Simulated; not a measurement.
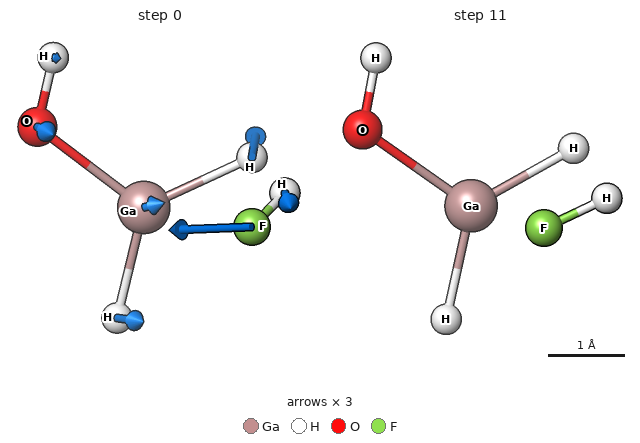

The structure of GaH₄OF before (left) and after (right) a relaxation, at one scale. The blue arrows give the displacements, 3 times their true length.

A ball-and-stick model, seen from a free direction.

The run was meant to prepare an end point of a later path (reaction) calculation, from a guessed geometry; whether the relaxed structure still is that end point isn't judged here.

Method: RKS B3LYP-D4/def2-SVP.

The input:
```yaml
crystal:
  periodic: [false, false, false]
  atoms:
    - { symbol: Ga, position_ang: [-0.154572, -0.266608, -0.116187] }
    - { symbol: H, position_ang: [0.053892, -0.305895, 1.444827] }
    - { symbol: O, position_ang: [1.291918, -0.51548, -1.138177] }
    - { symbol: H, position_ang: [2.126575, -0.618897, -0.663829] }
    - { symbol: H, position_ang: [-1.498706, -0.142651, -0.890837] }
    - { symbol: F, position_ang: [0.174212, 2.283483, 1.209548] }
    - { symbol: H, position_ang: [0.184781, 1.525748, 1.747055] }
basis:
  gaussian: { orbitals: def2-SVP }
hamiltonian:
  xc: b3lyp
  dispersion: d4
relax:
  f_tol: 0.03
  max_steps: 50
```

Run as
```bash
dft run input.yaml --threads 2 --pin off --max-ram 3072MiB --backend cpu --events-out ev --progress --plain --runs-dir out
```

Question: Describe what moved and what it gained.

Answer: The energy falls by 2.44 kcal/mol in 10 accepted moves (11 points after the start). Largest force component: 0.26 eV/Å at the start, 0.013 eV/Å at the end. The line search rejected the trial step at point 10 of the run, counted from 0. The atom that moves furthest after the best rigid fit is F6 (0.49 Å). Largest moves by element: F 0.49 Å, H 0.36 Å, O 0.19 Å, Ga 0.12 Å. Some distances before and after: Ga1–F6 2.893 → 2.345 Å, Ga1–O3 1.789 → 1.799 Å, Ga1–H2 1.575 → 1.586 Å.

Time and hardware: the B3LYP-D4/def2-SVP relaxation behind this (7 atoms in its input) took 19 s of wall time on 2 threads of Arm Neoverse V1, with a peak memory of 0.16 GiB. The host was shared, and the program was a development build.
